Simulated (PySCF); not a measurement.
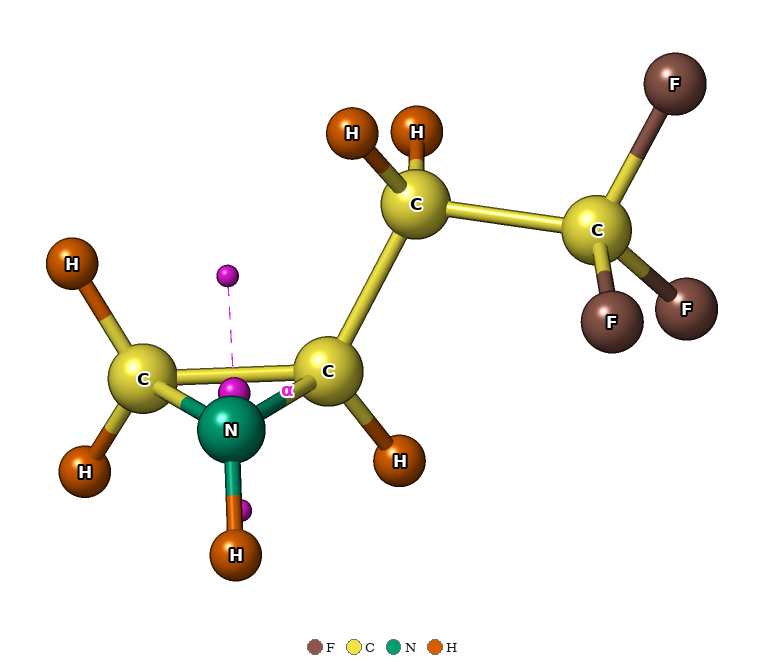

The small points mark where nucleus-independent chemical shifts (NICS) were computed: at the centre of each lettered ring and 1 Å above and below it. Geometry: an end point of a reaction path computed with GFN2-xTB. Method: GIAO PBE0/pcSseg-1 NMR shielding, non-relativistic, gas phase (PySCF 2.14.0).

Give NICS(0), NICS(1) and the out-of-plane component NICS(1)zz for each ring (means of the two sides).

```
ring  members  NICS(0)  NICS(1)  NICS(1)zz
   α      C2N    −46.2     −7.3      −22.7
```

Values in ppm.

Run time: the PBE0/pcSseg-1 NMR shielding run behind this (14 atoms in its input) took 15 s on one thread of Arm Neoverse V1, with a peak memory of 0.75 GiB. The host was shared, so the time is rough.
